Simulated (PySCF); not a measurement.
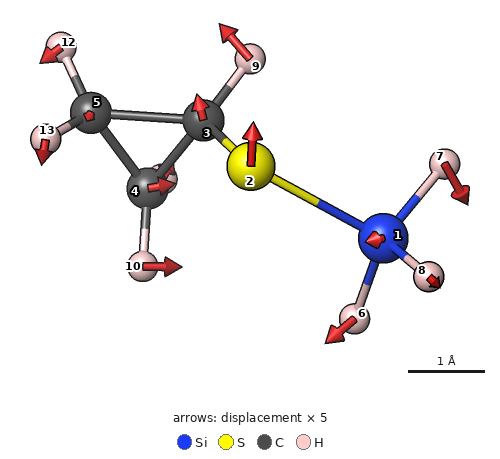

A relaxation of C3H8SSi. The starting structure is drawn; red arrows show the displacements, magnified 5 times. The two geometries are superimposed by the best rigid fit.

Style: ball-and-stick. Shown from a free direction.

The start comes from GFN2-xTB. Its atoms were then displaced at random by about 0.01 Å.

The calculation used PBE0-D3(BJ)/def2-SVP geometry optimisation, gas phase (PySCF 2.14.0, density-fitted response routines). 

Q: What happened in the run?

A: The largest move after the best rigid fit is that of an H atom, 0.14 Å. Largest moves by element: H 0.14 Å, S 0.12 Å, C 0.08 Å, Si 0.06 Å. Near-neighbour distances that change, for instance: H–Si 1.444 → 1.495 Å, C–C 1.466 → 1.497 Å, H–Si 1.476 → 1.491 Å, S–Si 2.131 → 2.144 Å. Among the angles between lasting bonds that change: S–Si–H 101.8° → 105.9°, H–Si–H 111.8° → 108.4°, H–Si–H 113.2° → 109.9°. After 5 geometry steps the energy has fallen by 0.122 eV. Cost: 51 s on 1 thread of Arm Neoverse N1, with other jobs on the host.
